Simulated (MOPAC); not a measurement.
CH$_{7}$BSSi: polarizability calculation

CH$_{7}$BSSi, SMILES BSC[SiH3], computed with PM6-DH+, closed shell, dispersion DH+ (MOPAC 23.2.5).

The geometry comes from this level: GFN2-xTB.

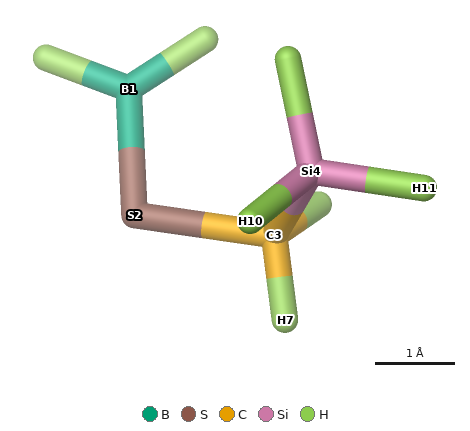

*The input geometry (stick view, seen at a tilt; atoms are numbered from 1 in the order of the input).*

Bond lengths as drawn: B–H 1.17 Å, B–S 1.74 Å, C–H 1.09 Å, C–S 1.84 Å, C–Si 1.90 Å and H–Si 1.46 Å.

### Input (ch7bssi.mop)
```
PM6-DH+ 1SCF POLAR(E=(0.0)) SINGLET AUX(PRECISION=6) T=10M THREADS=1


B    0.000000  1    0.000000  1    0.000000  1     0   0   0
S    1.740878  1    0.000000  1    0.000000  1     1   0   0
C    1.836858  1  104.187557  1    0.000000  1     2   1   0
Si   1.904708  1  110.716216  1   80.632351  1     3   2   1
H    1.166828  1  116.916249  1  179.989893  1     1   2   3
H    1.168271  1  120.352800  1    1.253387  1     1   2   3
H    1.087715  1  105.515703  1  201.447246  1     3   2   1
H    1.086599  1  107.766280  1  316.841679  1     3   2   1
H    1.463113  1  108.955025  1  301.230445  1     4   3   2
H    1.461027  1  108.258145  1   61.322050  1     4   3   2
H    1.464041  1  107.107684  1  181.781701  1     4   3   2
```

### File mol.sdf
```

     RDKit          3D

 11 10  0  0  0  0  0  0  0  0999 V2000
   -0.6060    1.9715    0.6738 B   0  0  0  0  0  0  0  0  0  0  0  0
    0.9690    1.2559    0.4790 S   0  0  0  0  0  0  0  0  0  0  0  0
    0.6587   -0.5514    0.5859 C   0  0  0  0  0  0  0  0  0  0  0  0
    0.0189   -1.2247   -1.0770 Si  0  0  0  0  0  4  0  0  0  0  0  0
   -0.6646    3.1364    0.6412 H   0  0  0  0  0  0  0  0  0  0  0  0
   -1.5432    1.2968    0.8507 H   0  0  0  0  0  0  0  0  0  0  0  0
    1.6145   -0.9953    0.8552 H   0  0  0  0  0  0  0  0  0  0  0  0
   -0.0361   -0.7207    1.4040 H   0  0  0  0  0  0  0  0  0  0  0  0
   -1.2150   -0.5226   -1.4309 H   0  0  0  0  0  0  0  0  0  0  0  0
    1.0455   -0.9925   -2.0903 H   0  0  0  0  0  0  0  0  0  0  0  0
   -0.2416   -2.6534   -0.8916 H   0  0  0  0  0  0  0  0  0  0  0  0
  2  1  1  0
  3  2  1  0
  4  3  1  0
  5  1  1  0
  6  1  1  0
  7  3  1  0
  8  3  1  0
  9  4  1  0
 10  4  1  0
 11  4  1  0
M  END
$$$$
```

Hardware: 1 thread of Arm Neoverse N1, 54 GiB of memory available, shared host.

Launch command:
```bash
obabel mol.sdf -omopin -xk "PM6-DH+ 1SCF POLAR(E=(0.0)) SINGLET AUX(PRECISION=6) T=10M THREADS=1" -O ch7bssi.mop
mopac ch7bssi.mop
```

### Log
```
MOPAC v23.2.5
PM6-DH+ CALCULATION RESULTS

 *  PM6-DH+    - CORRECT DISPERSION AND HYDROGEN BOND TERMS USING PM6-DH+
 *  POLAR      - CALCULATE FIRST, SECOND AND THIRD-ORDER POLARIZABILITIES
 *  1SCF       - DO 1 SCF AND THEN STOP
 *  THREADS=1  - MULTI-THREADING NOT USED
PM6-DH+ 1SCF POLAR(E=(0.0)) SINGLET AUX(PRECISION=6) T=10M THREADS=1

  ATOM    CHEMICAL      BOND LENGTH      BOND ANGLE     TWIST ANGLE
 NUMBER    SYMBOL       (ANGSTROMS)      (DEGREES)       (DEGREES)
   (I)                     NA:I           NB:NA:I       NC:NB:NA:I       NA    NB    NC
     1       B          0.00000000  *    0.0000000  *    0.0000000  *     0     0     0
     2       S          1.74087800  *    0.0000000  *    0.0000000  *     1     0     0
     3       C          1.83685800  *  104.1875570  *    0.0000000  *     2     1     0
     4      Si          1.90470800  *  110.7162160  *   80.6323510  *     3     2     1
     5       H          1.16682800  *  116.9162490  *  179.9898930  *     1     2     3
     6       H          1.16827100  *  120.3528000  *    1.2533870  *     1     2     3
     7       H          1.08771500  *  105.5157030  * -158.5527540  *     3     2     1
     8       H          1.08659900  *  107.7662800  *  -43.1583210  *     3     2     1
     9       H          1.46311300  *  108.9550250  *  -58.7695550  *     4     3     2
    10       H          1.46102700  *  108.2581450  *   61.3220500  *     4     3     2
    11       H          1.46404100  *  107.1076840  * -178.2182990  *     4     3     2

          CARTESIAN COORDINATES

    NO.       ATOM           X           Y           Z

     1         B          0.0000      0.0000      0.0000
     2         S          1.7409      0.0000      0.0000
     3         C          2.1911      1.7808      0.0000
     4        Si          2.0751      2.5051      1.7578
     5         H         -0.5282     -1.0404     -0.0002
     6         H         -0.5904      1.0079     -0.0221
     7         H          3.2081      1.8238     -0.3832
     8         H          1.5405      2.2873     -0.7078
     9         H          0.7098      2.3315      2.2542
    10         H          3.0218      1.7904      2.6108
    11         H          2.4059      3.9279      1.6600

 "Third-Generation Hydrogen-Bonding Corrections for Semiempirical QM Methods and Force Fields"

           Empirical Formula: C H7 B S Si  =    11 atoms

      MOLECULAR POINT GROUP   :   C1

 SINGLET STATE CALCULATION

      RHF CALCULATION, NO. OF DOUBLY OCCUPIED LEVELS = 12

          *********************************************
          *                                           *
          *                 WARNING                   *
          *                                           *
          *********************************************

          Dispersion parameters missing for Silicon

          *********************************************
          *                                           *
          *              END OF WARNING               *
          *                                           *
          *********************************************

 -------------------------------------------------------------------------------
 PM6-DH+ 1SCF POLAR(E=(0.0)) SINGLET AUX(PRECISION=6) T=10M THREADS=1

     1SCF WAS SPECIFIED, SO BFGS WAS NOT USED
     SCF FIELD WAS ACHIEVED

                              PM6-DH+ CALCULATION

          FINAL HEAT OF FORMATION =         -1.21176 KCAL/MOL =      -5.07002 KJ/MOL

          COSMO AREA              =        137.63 SQUARE ANGSTROMS
          COSMO VOLUME            =        134.08 CUBIC ANGSTROMS

          IONIZATION POTENTIAL    =          9.274583 EV
          HOMO LUMO ENERGIES (EV) =         -9.275 -0.097
          NO. OF FILLED LEVELS    =         12
          MOLECULAR WEIGHT        =         90.0218         POINT GROUP:  C1

          MOLECULAR DIMENSIONS (Angstroms)

            Atom       Atom       Distance
            H    11    H     5     6.00418
            H     7    H     9     3.66751
            H    10    H     6     3.25104

          SCF CALCULATIONS        =          1

          WALL-CLOCK TIME         =      0.016 SECONDS
          COMPUTATION TIME        =      0.017 SECONDS

  ATOM    CHEMICAL      BOND LENGTH      BOND ANGLE     TWIST ANGLE
 NUMBER    SYMBOL       (ANGSTROMS)      (DEGREES)       (DEGREES)
   (I)                     NA:I           NB:NA:I       NC:NB:NA:I       NA    NB    NC
     1       B          0.00000000  *    0.0000000  *    0.0000000  *     0     0     0
     2       S          1.74087800  *    0.0000000  *    0.0000000  *     1     0     0
     3       C          1.83685800  *  104.1875570  *    0.0000000  *     2     1     0
     4      Si          1.90470800  *  110.7162160  *   80.6323510  *     3     2     1
     5       H          1.16682800  *  116.9162490  *  179.9898930  *     1     2     3
     6       H          1.16827100  *  120.3528000  *    1.2533870  *     1     2     3
     7       H          1.08771500  *  105.5157030  * -158.5527540  *     3     2     1
     8       H          1.08659900  *  107.7662800  *  -43.1583210  *     3     2     1
     9       H          1.46311300  *  108.9550250  *  -58.7695550  *     4     3     2
    10       H          1.46102700  *  108.2581450  *   61.3220500  *     4     3     2
    11       H          1.46404100  *  107.1076840  * -178.2182990  *     4     3     2

                             CARTESIAN COORDINATES

   1    B        0.000000000     0.000000000     0.000000000
   2    S        1.740878000     0.000000000     0.000000000
   3    C        2.191086099     1.780831261     0.000000000
   4   Si        2.075087942     2.505124615     1.757798660
   5    H       -0.528208571    -1.040424554    -0.000183531
   6    H       -0.590354274     1.007895169    -0.022051960
   7    H        3.208148108     1.823830557    -0.383222979
   8    H        1.540537888     2.287285412    -0.707805485
   9    H        0.709756017     2.331511976     2.254212840
  10    H        3.021807474     1.790429523     2.610754080
  11    H        2.405940667     3.927937023     1.660036828

           Empirical Formula: C H7 B S Si  =    11 atoms

      MOLECULAR POINT GROUP   :   C1

                  EIGENVALUES
 -29.40798 -23.12518 -18.41618 -17.01523 -14.72277 -13.50943 -12.13070 -11.67234
 -11.57369 -11.42329 -10.05570  -9.27458  -0.09650   0.18950   0.39967   0.64915
   0.92448   1.00560   1.64362   1.70506   2.40954   2.56392   2.74850   2.79967
   2.82344   3.26789   4.25556   4.54511   4.59782   4.68080   5.46455   5.97849
   6.24337

              NET ATOMIC CHARGES AND DIPOLE CONTRIBUTIONS

  ATOM NO.   TYPE          CHARGE      No. of ELECS.   s-Pop       p-Pop       d-Pop
    1          B          -0.116573        3.1166     1.14201     1.97457
    2          S          -0.015356        6.0154     1.90710     3.97604     0.13222
    3          C          -0.661278        4.6613     1.11882     3.54245
    4         Si           0.276213        3.7238     1.20370     1.93975     0.58034
    5          H           0.071450        0.9286     0.92855
    6          H           0.061641        0.9384     0.93836
    7          H           0.200312        0.7997     0.79969
    8          H           0.197902        0.8021     0.80210
    9          H          -0.004721        1.0047     1.00472
   10          H          -0.003376        1.0034     1.00338
   11          H          -0.006213        1.0062     1.00621
 DIPOLE           X         Y         Z       TOTAL
 POINT-CHG.    -0.277     1.338     1.141     1.780
 HYBRID         0.698     0.108    -1.115     1.320
 SUM            0.422     1.446     0.026     1.507

          ATOMIC ORBITAL ELECTRON POPULATIONS

     Atom    s        px        py        pz      x^2-y^2     xz        z^2       yz        xy
    1  B   1.14201   0.73950   0.96798   0.26709
    2  S   1.90710   1.23158   1.03500   1.70947   0.05548   0.01632   0.02248   0.01135   0.02658
    3  C   1.11882   1.18681   1.04025   1.31539
    4 Si   1.20370   0.72389   0.68599   0.52988   0.17735   0.13969   0.11917   0.08132   0.06281
    5  H   0.92855
    6  H   0.93836
    7  H   0.79969
    8  H   0.80210
    9  H   1.00472
   10  H   1.00338
   11  H   1.00621

 ENERGY OF "REORIENTED" SYSTEM WITHOUT FIELD:       -1.2117633609

  NFREQ=  1  IWFLB=  0  IBET=  1  IGAM=  1
  ATOL= 0.10000D-02  BTOL= 0.10000D-02    MAXITU=  500    MAXITA=  150

 CALCULATION OF STATIC FIELD QUANTITIES

 +++++ ALPHA AT       0.00000 EV.

                           COMPONENTS OF ALPHA

                     *X           *Y           *Z
           *=X:      81.8571      14.9647       6.7044
           *=Y:       9.6570      79.0630      13.0696
           *=Z:       3.9749       9.4246      63.5193

  ISOTROPIC AVERAGE ALPHA =      74.81312 A.U. =     11.08616 ANG.**3

 +++++ BETA (SECOND HARMONIC GENERATION) AT       0.00000 EV.

                              COMPONENTS OF BETA
            *XX         *XY         *YY         *XZ         *YZ         *ZZ
   *=X   332.87402    41.24835    21.65630     6.26383    28.56334    39.75014
   *=Y    28.36944    39.18747   -32.36437    38.67582     9.20436    51.21806
   *=Z    11.89288    40.81520    23.35017    54.69602    52.60962    52.85321

 AVERAGE BETAX(SHG) VALUE AT   0.00000 EV =        249.5591 a.u. =  0.215605E-29 ESU
 AVERAGE BETAY(SHG) VALUE AT   0.00000 EV =         34.0421 a.u. =  0.294104E-30 ESU
 AVERAGE BETAZ(SHG) VALUE AT   0.00000 EV =         44.9478 a.u. =  0.388323E-30 ESU

 AVERAGE BETA (SHG) VALUE AT   0.00000 EV =        255.8494 a.u. =  0.221039E-29 ESU
   (1 a.u. = 8.639418X10-33 esu)

 +++++ ALPHA AT       0.00000 EV.

                           COMPONENTS OF ALPHA

                     *X           *Y           *Z
           *=X:      81.7228      14.7528       6.6048
           *=Y:      10.4826      79.2407      13.1441
           *=Z:       4.0184       9.6169      63.6008

  ISOTROPIC AVERAGE ALPHA =      74.85477 A.U. =     11.09233 ANG.**3

 GAMMA (THIRD HARMONIC GENERATION) AT    0.00000 EV.

 GAMMA(X,X,X,X) =          9376.66589
 GAMMA(Y,Y,Y,Y) =          5560.30389
 GAMMA(Z,Z,Z,Z) =          3356.21277
 GAMMA(X,X,Y,Y) =          1595.83214
 GAMMA(X,X,Z,Z) =           700.76638
 GAMMA(Y,Y,X,X) =          1853.35148
 GAMMA(Y,Y,Z,Z) =          2814.07493
 GAMMA(Z,Z,X,X) =          1182.96306
 GAMMA(Z,Z,Y,Y) =          2920.72078

 AVERAGE GAMMA VALUE AT    0.00000 =          5872.17826 a.u. =         2957.64154 ESU (X10-39)

 *                    *
 * JOB ENDED NORMALLY *
 *                    *

 TOTAL JOB TIME:             0.04 SECONDS

 == MOPAC DONE ==
```

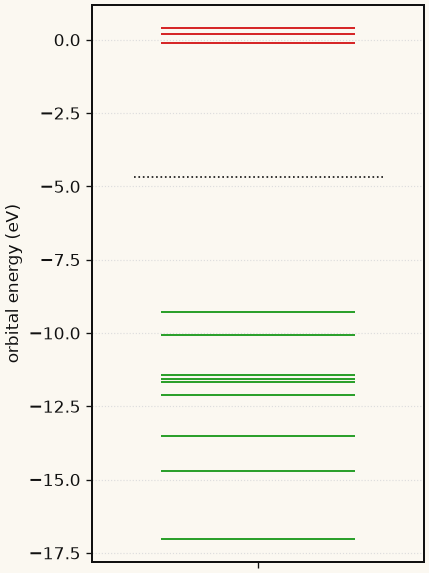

*Orbital energies near the frontier; the dotted line parts filled from empty levels, and levels within 0.02 eV of each other stand side by side.*

Highest filled −9.27 eV, lowest empty −0.10 eV, 9.17 eV apart.

### Summary

```json
{"quantity": "outcome", "value": "converged"}
{"quantity": "heat of formation", "value": "−1.21 kcal/mol"}
{"quantity": "basis functions", "value": "33"}
{"quantity": "HOMO", "value": "−9.28 eV"}
{"quantity": "LUMO", "value": "−0.10 eV"}
{"quantity": "dipole moment", "value": "1.51 D"}
{"quantity": "peak memory", "value": "0.073 GiB"}
```

### Notes

MOPAC's energies along a path are heats of formation.
